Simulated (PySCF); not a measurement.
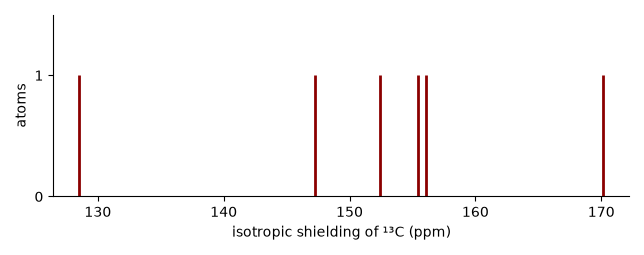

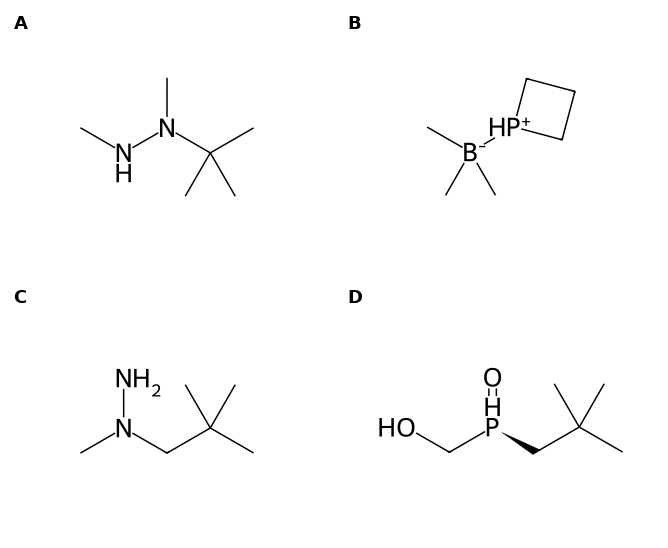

The sticks are computed shieldings of one of the molecules, for one fixed geometry (GFN2-xTB) with near-equal lines merged to their mean. Low shielding means a high chemical shift. Method: GIAO PBE0/pcSseg-1 NMR shielding, non-relativistic, gas phase (PySCF 2.14.0).

Which molecule gives this pattern?

A, `CNN(C)C(C)(C)C`. Its 6 C atoms give lines at 128.5, 147.2, 152.4, 155.4, 156.1, 170.2 ppm.

The geometry is semi-empirical. Around B, P such bond lengths and angles can be off by a tenth of an ångström or more and by several degrees, and values that hang on the shape move with them.

Run times: 4 timed runs behind this (PBE0/pcSseg-1 NMR shielding; inputs of 24 atoms) needed 91 s to 3.2 min of wall time each, on one thread (processor not recorded).
